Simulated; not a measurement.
# Al4Si3: a trial structure relaxed, part 3 of 3

Where does this trial cell of Al4Si3 go when cell and atoms are let free?

DFT PBE, scalar-relativistic, plane waves, PAW. Earlier steps stand in the parts before.

## Step 4: Coarse relaxation, continued

The end of the coarse run is made exact in the group found at a tolerance of 0.06 Å and reduced to its primitive cell.

input.yaml

```yaml
crystal:
  lattice:
    - [5.5455931374, 0.0, 0.0]
    - [-2.7727965687, 4.802624536, 0.0]
    - [0.0, 0.0, 4.9500155959]
  atoms:
    - { symbol: Al, position: [0.0, 0.0, 0.0] }
    - { symbol: Al, position: [0.5, 0.0, 0.5] }
    - { symbol: Al, position: [0.0, 0.5, 0.5] }
    - { symbol: Al, position: [0.5, 0.5, 0.5] }
    - { symbol: Si, position: [0.5, 0.0, 0.0] }
    - { symbol: Si, position: [0.0, 0.5, 0.0] }
    - { symbol: Si, position: [0.5, 0.5, 0.0] }
basis:
  ecutwfc: 420
kpoints:
  mp_grid: { grid: [6, 6, 4] }
hamiltonian:
  xc: pbe
scf:
  occupations: { method: gaussian, width: 0.1 }
  lower_state_search: "off"
output:
  forces: true
  stress: true
  eigenvalues: true
relax:
  adjacent_minimum: "off"
  f_tol: 0.04
  max_steps: 70
  cell: { stress_tol: 0.4 }
```

The run is started by

```console
$ dft run input.yaml --threads 1 --pin off --max-ram 2048MiB --backend cpu --events-out ev --progress --plain --runs-dir out
```

Output (excerpt; [...] marks lines left out):

```text
[...]
relax step   4: F+E_penalty+E_count = -4054.82414066 eV  Δ(F+E_penalty+E_count) = +1.808e-4 eV  max|allowed force component| = 6.762e-31 eV/Å  Δτ_max = 0.0000 Å  P = +0.052 GPa  Ω = 129.427 Å³  stress off target by 1.61e-1 GPa  SCF on the basis re-selected at this cell (its energy is not [...]
SCF converged after 4 iterations
Free energy (F): -4054.824141 eV
[...]
E sigma→0 (E₀):  -4054.816903 eV
[...]
    - [-1.0519619930727583e-18, 4.995029411709676e-34, 5.147110095992152]
  atoms:
    - { symbol: Al, position: [1.4447102731798096e-34, -1.1457603946951593e-34, 9.273015376718553e-69] }
    - { symbol: Al, position: [0.5, 4.735809631406658e-34, 0.5] }
    - { symbol: Al, position: [9.76121961116376e-20, 0.5, 0.5] }
    - { symbol: Al, position: [0.5, 0.5, 0.5] }
    - { symbol: Si, position: [0.5, 4.735809631406658e-34, 0.0] }
    - { symbol: Si, position: [1.1175117954302076e-38, 0.5, 0.0] }
    - { symbol: Si, position: [0.5, 0.5, 0.0] }
```

Run time: 14 s. Hardware: 1 thread of Intel Xeon Platinum 8259CL at 2.50GHz (Skylake/Cascade Lake), shared host; peak memory 0.45 GiB.

## Step 5: Full relaxation

The end of the coarse run is made exact in the group found at a tolerance of 0.06 Å and reduced to its primitive cell.

input.yaml

```yaml
crystal:
  lattice:
    - [5.3884762098, 0.0, 0.0]
    - [-2.6942381049, 4.6665572854, 0.0]
    - [0.0, 0.0, 5.147110096]
  atoms:
    - { symbol: Al, position: [0.0, 0.0, 0.0] }
    - { symbol: Al, position: [0.5, 0.0, 0.5] }
    - { symbol: Al, position: [0.0, 0.5, 0.5] }
    - { symbol: Al, position: [0.5, 0.5, 0.5] }
    - { symbol: Si, position: [0.5, 0.0, 0.0] }
    - { symbol: Si, position: [0.0, 0.5, 0.0] }
    - { symbol: Si, position: [0.5, 0.5, 0.0] }
basis:
  ecutwfc: 420
kpoints:
  mp_grid: { grid: [9, 9, 8] }
hamiltonian:
  xc: pbe
scf:
  occupations: { method: gaussian, width: 0.1 }
output:
  forces: true
  stress: true
  eigenvalues: true
relax:
  adjacent_minimum: "off"
  f_tol: 0.01
  max_steps: 80
  cell: { stress_tol: 0.05 }
```

The run is started by

```console
$ dft run input.yaml --threads 1 --pin off --max-ram 2048MiB --backend cpu --events-out ev --progress --plain --runs-dir out
```

Output:

```text
Warning: RAYON_NUM_THREADS=1 ignored (pool sized by the plan → 1); use --threads N
[... 9 set-up lines as earlier in the session ...]
Crystal: 7 atoms, lattice volume = 129.427 Å³
Basis set: ecut = 420 eV, 2531 PW (Γ), exchange–correlation on 80×80×72 points (8 copies of the dense FFT grid, shifted against one another)
Bands: 19, of which v1, the nominal top of the filled ones, is band 12 counted from 1 (11 counted from 0)
[... 1 set-up line as earlier in the session ...]
Space group: P6/mmm (ITA 191), of the structure as read, at distance tolerance 5.1e-5 Å
k-points: 60 of 648
[... 8 set-up lines as earlier in the session ...]
SCF iter   1: F=—  HF=-4054.833958 eV  |F-HF|=—  |Δ(HF+E_count)|=         —  Δρ=2.63e-3  dr2=2.97e-2  ethr=1.77e-3  ⟨swp⟩=9.2  Hψ=7952  notcnv=0
preconditioner: auto → Kerker (q_TF=auto, 2.060 Å⁻¹)  [metal: Δε(μ)=0.026 eV  Ē_g=6.735 eV  σ=0.100 eV  W_gap=0.15  n_scr=20 (ndim 8)  ℏωp=16.0 eV  f_vac=0.000  D(μ)=2.59/eV (n_scr^D=20)]
SCF iter   2: F=—  HF=-4054.830563 eV  |F-HF|=—  |Δ(HF+E_count)|=   3.39e-3  Δρ=1.50e-3  dr2=7.97e-3  ethr=1.24e-4  ⟨swp⟩=1.0  Hψ=1620  notcnv=0  defer=5
SCF iter   3: F=—  HF=-4054.829165 eV  |F-HF|=—  |Δ(HF+E_count)|=   1.40e-3  Δρ=3.06e-4  dr2=2.33e-4  ethr=3.32e-5  ⟨swp⟩=2.8  Hψ=1730  notcnv=0  defer=5
SCF iter   4: F=—  HF=-4054.829158 eV  |F-HF|=—  |Δ(HF+E_count)|=   6.79e-6  Δρ=9.30e-5  dr2=2.78e-5  ethr=9.73e-7  ⟨swp⟩=1.8  Hψ=1471  notcnv=0  defer=5
SCF iter   5: F=—  HF=-4054.829275 eV  |F-HF|=—  |Δ(HF+E_count)|=   1.17e-4  Δρ=2.48e-5  dr2=1.83e-6  ethr=1.16e-7  ⟨swp⟩=2.1  Hψ=1550  notcnv=0  defer=5
SCF iter   6: F=-4054.829275 eV  HF=-4054.829275 eV  |F-HF|=1.51e-8  |Δ(HF+E_count)|=   2.37e-8  Δρ=4.55e-6  dr2=4.78e-8  ethr=4.17e-10  ⟨swp⟩=8.1  Hψ=6289  notcnv=0
SCF 1 converged in 6 iterations: F = -4054.829275 eV  dr2 = 4.78e-8
relax step   1: F+E_penalty+E_count = -4054.82927529 eV  Δ(F+E_penalty+E_count) = +0.000e0 eV  max|allowed force component| = 3.869e-30 eV/Å  Δτ_max = 0.0000 Å  P = -0.053 GPa  Ω = 129.427 Å³  (6 SCF iters, dr2 threshold 1.00e-7 eV, accepted)
Crystal: 7 atoms, lattice volume = 129.209 Å³
Basis set: ecut = 420 eV, 2507 PW (Γ), exchange–correlation on 80×80×72 points (8 copies of the dense FFT grid, shifted against one another)
[... 2 set-up lines as earlier in the session ...]
iter 1 solved again at ethr=9.45e-6 eV; its pass at ethr=3.10e-3 eV (dr2=2.27e-3 eV) is discarded
SCF iter   1: F=—  HF=-4054.842798 eV  |F-HF|=—  |Δ(HF+E_count)|=         —  Δρ=1.32e-3  dr2=2.87e-3  ethr=9.45e-6  ⟨swp⟩=2.2  Hψ=7487  notcnv=0
preconditioner: auto → Kerker (q_TF=auto, 2.061 Å⁻¹)  [metal: Δε(μ)=0.029 eV  Ē_g=6.754 eV  σ=0.100 eV  W_gap=0.16  n_scr=20 (ndim 8)  ℏωp=16.0 eV  f_vac=0.000  D(μ)=2.62/eV (n_scr^D=20)]
SCF iter   2: F=—  HF=-4054.842085 eV  |F-HF|=—  |Δ(HF+E_count)|=   7.13e-4  Δρ=7.63e-4  dr2=9.67e-4  ethr=9.45e-6  ⟨swp⟩=1.0  Hψ=1140  notcnv=0
SCF iter   3: F=—  HF=-4054.841719 eV  |F-HF|=—  |Δ(HF+E_count)|=   3.66e-4  Δρ=5.09e-5  dr2=3.79e-6  ethr=4.03e-6  ⟨swp⟩=2.2  Hψ=1865  notcnv=0
SCF iter   4: F=—  HF=-4054.841825 eV  |F-HF|=—  |Δ(HF+E_count)|=   1.06e-4  Δρ=1.12e-5  dr2=1.86e-7  ethr=2.92e-9  ⟨swp⟩=6.4  Hψ=5795  notcnv=0
SCF iter   5: F=-4054.841825 eV  HF=-4054.841825 eV  |F-HF|=1.13e-9  |Δ(HF+E_count)|=   2.56e-9  Δρ=1.96e-6  dr2=1.04e-8  ethr=7.76e-10  ⟨swp⟩=2.0  Hψ=3240  notcnv=0
SCF 2 converged in 5 iterations: F = -4054.841825 eV  dr2 = 1.04e-8
relax step   2: F+E_penalty+E_count = -4054.84182507 eV  Δ(F+E_penalty+E_count) = -1.255e-2 eV  max|allowed force component| = 2.465e-31 eV/Å  Δτ_max = 0.0000 Å  P = +0.006 GPa  Ω = 129.209 Å³  energy of the carried Pulay correction = +1.002e-4 eV  (5 SCF iters, dr2 threshold 7.00e-7 eV, accepted)
Crystal: 7 atoms, lattice volume = 129.208 Å³
Basis set: ecut = 420 eV, 2543 PW (Γ), exchange–correlation on 80×80×72 points (8 copies of the dense FFT grid, shifted against one another)
iter 1 solved again at ethr=6.89e-8 eV; its pass at ethr=3.10e-3 eV (dr2=1.65e-5 eV) is discarded
SCF iter   1: F=—  HF=-4054.841812 eV  |F-HF|=—  |Δ(HF+E_count)|=         —  Δρ=1.15e-4  dr2=2.22e-5  ethr=6.89e-8  ⟨swp⟩=2.3  Hψ=7199  notcnv=0
preconditioner: auto → Kerker (q_TF=auto, 2.061 Å⁻¹)  [metal: Δε(μ)=0.025 eV  Ē_g=6.754 eV  σ=0.100 eV  W_gap=0.14  n_scr=20 (ndim 8)  ℏωp=16.0 eV  f_vac=0.000  D(μ)=2.62/eV (n_scr^D=20)]
SCF iter   2: F=—  HF=-4054.841910 eV  |F-HF|=—  |Δ(HF+E_count)|=   9.85e-5  Δρ=6.68e-5  dr2=7.58e-6  ethr=6.89e-8  ⟨swp⟩=1.0  Hψ=1140  notcnv=0
SCF iter   3: F=-4054.841907 eV  HF=-4054.841907 eV  |F-HF|=1.20e-8  |Δ(HF+E_count)|=   2.85e-6  Δρ=4.81e-6  dr2=4.18e-8  ethr=3.14e-10  ⟨swp⟩=3.3  Hψ=4840  notcnv=0
SCF 3 converged in 3 iterations: F = -4054.841907 eV  dr2 = 4.18e-8
relax step   3: F+E_penalty+E_count = -4054.84190745 eV  Δ(F+E_penalty+E_count) = -8.238e-5 eV  max|allowed force component| = 8.264e-31 eV/Å  Δτ_max = 0.0000 Å  P = +0.005 GPa  Ω = 129.208 Å³  energy of the carried Pulay correction = +1.046e-4 eV  (3 SCF iters, dr2 threshold 7.53e-8 eV, accepted)
Basis set: ecut = 420 eV, 2543 PW (Γ), exchange–correlation on 72×72×72 points (8 copies of the dense FFT grid, shifted against one another)
Initial wavefunctions: pseudopotential atomic-orbital guess (no wavefunctions were taken with the density)
iter 1 solved again at ethr=3.76e-7 eV; its pass at ethr=3.10e-3 eV (dr2=9.02e-5 eV) is discarded
SCF iter   1: F=—  HF=-4054.841966 eV  |F-HF|=—  |Δ(HF+E_count)|=         —  Δρ=1.07e-5  dr2=8.36e-8  ethr=3.76e-7  ⟨swp⟩=3.1  Hψ=11060  notcnv=0
eigensolver tolerance schedule: the retry pair's looser diagonalisation over-reported the residual by 1078.39 of it (diagonalisation noise at 0.15 of the residual, at the tolerance the schedule requests for it); recorded, not acted on — ethr = c·dr2/N_el stays at c = 1.0e-1
preconditioner: auto → Kerker (q_TF=auto, 2.061 Å⁻¹)  [metal: Δε(μ)=0.024 eV  Ē_g=6.754 eV  σ=0.100 eV  W_gap=0.14  n_scr=20 (ndim 8)  ℏωp=16.0 eV  f_vac=0.000  D(μ)=2.62/eV (n_scr^D=20)]
SCF iter   2: F=—  HF=-4054.841852 eV  |F-HF|=—  |Δ(HF+E_count)|=   1.14e-4  Δρ=5.81e-6  dr2=1.83e-8  ethr=3.48e-10  ⟨swp⟩=2.1  Hψ=1928  notcnv=0
SCF iter   3: F=—  HF=-4054.841852 eV  |F-HF|=—  |Δ(HF+E_count)|=   5.06e-8  Δρ=2.48e-6  dr2=5.73e-9  ethr=7.62e-11  ⟨swp⟩=1.0  Hψ=1139  notcnv=0
SCF iter   4: F=—  HF=-4054.841852 eV  |F-HF|=—  |Δ(HF+E_count)|=   7.06e-9  Δρ=4.56e-7  dr2=2.89e-10  ethr=2.39e-11  ⟨swp⟩=2.0  Hψ=1842  notcnv=0
SCF iter   5: F=-4054.841852 eV  HF=-4054.841852 eV  |F-HF|=1.36e-12  |Δ(HF+E_count)|=  2.96e-10  Δρ=1.01e-7  dr2=2.03e-11  ethr=1.00e-12  ⟨swp⟩=5.3  Hψ=4614  notcnv=0
SCF 4 converged in 5 iterations: F = -4054.841852 eV  dr2 = 2.03e-11
relax step   4: F+E_penalty+E_count = -4054.84185190 eV  Δ(F+E_penalty+E_count) = +5.554e-5 eV  max|allowed force component| = 4.508e-31 eV/Å  Δτ_max = 0.0000 Å  P = +0.004 GPa  Ω = 129.208 Å³  stress off target by 5.81e-3 GPa  SCF on the basis re-selected at this cell (its energy is not comparable with the rows above)  (5 SCF iters)
basis re-selected at this cell: Δ(F+E_penalty+E_count) = +5.554e-5 eV, ΔP = -0.001 GPa vs the last step (what re-selecting the basis moved, of the pressure what is left beyond the Pulay correction that the steps carried, after the strain that the cell walked since its last selection, with what the two solves' SCF thresholds leave and, on support functions, any second-order correction that the steps lacked; it is no measure of the basis error at this ecutwfc). The dense FFT grid was sized anew with the basis: this SCF ran on 36×36×36 points, the steps before it on 40×40×36, so part of this shift can come from that change (see relax.cell in the input reference). This SCF's stress stands 5.81e-3 GPa from its target on what of the cell is left free (relax.cell.stress_tol is 5.00e-2 GPa) and its largest allowed force component is 4.51e-31 eV/Å (relax.f_tol is 1.00e-2 eV/Å): within both
SCF converged after 5 iterations
Free energy (F): -4054.841852 eV
Harris-Foulkes:  -4054.841852 eV  (|F-HF|=1.36e-12)
Internal energy: -4054.828753 eV  (E = F + TS)
E sigma→0 (E₀):  -4054.835302 eV
Entropy (-TS):   -0.013099 eV (-1.871 meV/atom)
Fermi energy:    6.913604 eV
--- Per-component energies (eV) ---
  E_band       = 55.234176
  E_kinetic    = 206.161734
  E_local      = -67.341026  (includes V_loc(G=0)·N_el)
  E_nonlocal   = 119.813174
  E_hartree    = 35.347115
  E_xc         = -322.408550
  E_vxc        = -253.197178  (∫ρ·V_xc dr)
  E_paw        = -3406.386017  (= ΣΔE_a)
  E_vpaw       = -20.896802  (= ΣTr[D̂ρ^β])
  E_aug_tail   = 0.000012  (compensation charges beyond the density's cutoff)
  E_ewald      = -620.015195
  E_smearing   = -0.013099  (= −TS)
  E_closure    = -0.000000  (closes the sum)
  Σ components = -4054.841852   (vs F -4054.841852, Δ=0.00e0)
--- Forces (eV/Å), atoms counted from 1 ---
  atom   1  Al     0.00000000     0.00000000     0.00000000
  atom   2  Al     0.00000000     0.00000000     0.00000000
  atom   3  Al    -0.00000000     0.00000000     0.00000000
  atom   4  Al     0.00000000     0.00000000     0.00000000
  atom   5  Si    -0.00000000     0.00000000     0.00000000
  atom   6  Si     0.00000000    -0.00000000     0.00000000
  atom   7  Si     0.00000000     0.00000000     0.00000000
  max |Σ_I F_I| component: 5.26e-31 eV/Å
--- Stress (GPa, compression-positive) ---
        0.002629       0.000000      -0.000000
       -0.000000       0.002629      -0.000000
       -0.000000      -0.000000       0.005807
  P = ⅓ Tr σ = 0.0037 GPa (0.037 kbar)
--- Band table (eV; the first three rows and the last of 60) ---
  k-point 0: bands = ["-4.9631", "0.7616", "0.8626", "0.8626", "1.3753", "1.6267", "2.2521", "2.2521", "4.0600", "5.5561", "6.2556", "6.2556", "7.6661", "7.6661", "7.7210", "7.7210", "8.9714", "9.9396", "9.9396"]
  k-point 1: bands = ["-4.9104", "-0.0188", "0.9130", "0.9130", "1.4311", "2.2892", "2.2892", "2.5740", "4.1112", "5.2339", "5.6773", "5.6773", "7.2984", "7.2984", "8.3970", "8.3970", "9.3363", "9.4751", "10.5591"]
  k-point 2: bands = ["-4.7685", "-0.9121", "1.0481", "1.0481", "1.5851", "2.3859", "2.3859", "3.8671", "4.3621", "4.6065", "4.8774", "4.8774", "6.6197", "6.6197", "8.5371", "9.6620", "9.6620", "10.6590", "11.3779"]
  k-point 59: bands = ["-2.6738", "-2.6738", "-1.3024", "-0.0955", "-0.0955", "2.0328", "4.4110", "4.4110", "4.4159", "7.0489", "7.0489", "7.4207", "8.6839", "8.6839", "8.8193", "8.8193", "10.2937", "10.4003", "10.6153"]
--- Relaxed structure (3 steps of the walk, 3 accepted, 1 SCFs on fresh bases) ---
  F+E_penalty+E_count = -4054.84185190 eV   max|allowed force component| = 4.508e-31 eV/Å   (the final SCF, on the basis selected at the relaxed cell)
  cell:  # Å, volume = 129.2083 Å³
    - [5.359117512335409, 4.376797949547773e-33, -6.838746796168395e-35]
    - [-2.6795587561677046, 4.641131907548529, -1.7425648026785393e-33]
    - [-6.532418685348111e-35, -1.9597256056044333e-33, 5.194852343266547]
  atoms:
    - { symbol: Al, position: [4.90149548650979e-35, 7.078717016279402e-35, -8.236092143148846e-84] }
    - { symbol: Al, position: [0.5, 1.96204201824472e-36, 0.5] }
    - { symbol: Al, position: [-2.7755575615628914e-17, 0.49999999999999994, 0.5] }
    - { symbol: Al, position: [0.5, 0.49999999999999994, 0.5] }
    - { symbol: Si, position: [0.5, 1.120580648846475e-34, -1.3363823550460978e-51] }
    - { symbol: Si, position: [-2.7755575615628914e-17, 0.49999999999999994, -2.1382117680737565e-50] }
    - { symbol: Si, position: [0.5, 0.49999999999999994, -4.276423536147513e-50] }
```

It took 38 s on 1 thread of Intel Xeon Platinum 8259CL at 2.50GHz (Skylake/Cascade Lake), shared host; peak memory 0.51 GiB.

Relaxation path:

| step | E - E(step 1) (eV/cell) | largest force component (eV/Å) | pressure (GPa) | volume (Å³) |
| --- | --- | --- | --- | --- |
| 1 | 0.0000 | 0.0000 | -0.05 | 129.43 |
| 2 | -0.0125 | 0.0000 | 0.01 | 129.21 |
| 3 | -0.0126 | 0.0000 | 0.00 | 129.21 |
| 4 | -0.0126 | 0.0000 | 0.00 | 129.21 |

Step 1 is the start. Step 4 repeats the geometry before it on a plane-wave basis chosen anew for that cell, so its energy need not be comparable with the rows above.

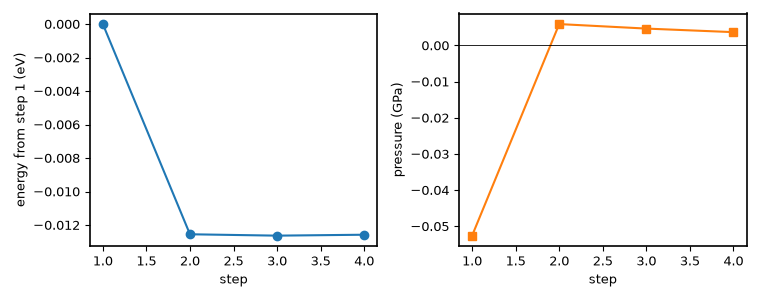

Energy and pressure along the relaxation.

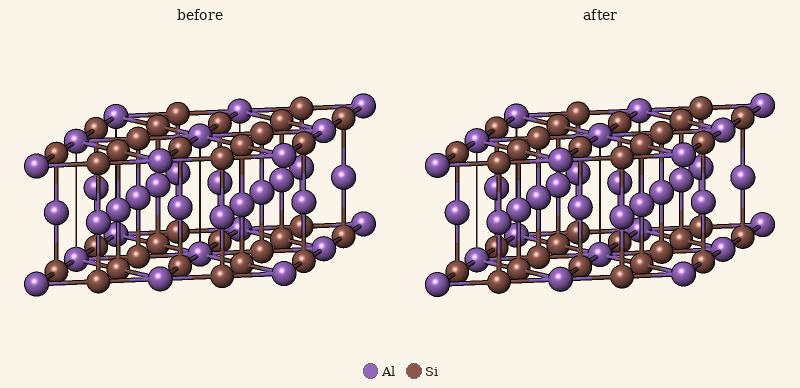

The structure before (left) and after (right) the relaxation, drawn at the same scale. The change is too small to see at this scale.

|  | before | after | change |
| --- | --- | --- | --- |
| a (Å) | 5.388 | 5.359 | -0.5 % |
| b (Å) | 5.388 | 5.359 | -0.5 % |
| c (Å) | 5.147 | 5.195 | +0.9 % |
| volume (Å³/atom) | 18.49 | 18.46 | -0.2 % |
| shortest distance (Å) | 2.574 | 2.597 | +0.9 % |
| space group (0.01 Å) | P6/mmm | P6/mmm | same |

Forces and stress were held to the start's 24 operations: a distortion of lower symmetry was not tested.

## Step 6: Outcome

The summary covers parts 1 to 3. Changes of volume or cell count from the first structure of part 1.

| quantity | value |
| --- | --- |
| symmetry at the end (tolerance 0.05 Å) | space group P6/mmm (No. 191) |
| conventional cell | a = 5.359 Å, b = 5.359 Å, c = 5.195 Å, α = 90.00°, β = 90.00°, γ = 120.00° |
| volume | 18.46 Å³/atom |
| energy over the elements | +0.37 eV/atom |
| gap on the mesh | none (metal) |

**Reading.** The space group P6/mmm (No. 191) is kept, and the volume per atom grows by 2.7 % from the first guess. The formation energy is positive, so the separate elements lie lower. No finished test with a distortion of lower symmetry is shown, so the end may be a saddle point.
